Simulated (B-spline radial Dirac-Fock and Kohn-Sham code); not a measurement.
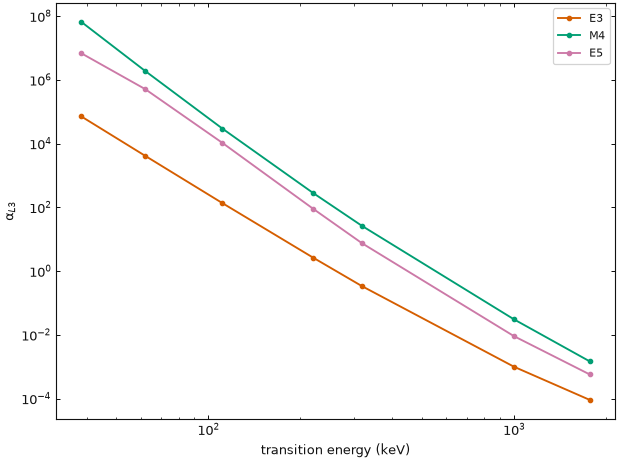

L3-subshell internal conversion coefficients against transition energy, at the marked points and joined by straight lines (also across edges). It refers to roentgenium (Z = 111). The calculation used a Dirac–Hartree–Slater potential of the neutral atom, no hole, surface-current nucleus (a B-spline radial code).

Q: Above what energy does an E3 transition emit more photons than L3-subshell conversion electrons?

A: Between 220 and 318 keV, where α drops through 1.

Q: How do the multipoles rank at 1000 keV?

A: M4 (0.0305), E5 (0.00905), E3 (9.94 × 10⁻⁴).
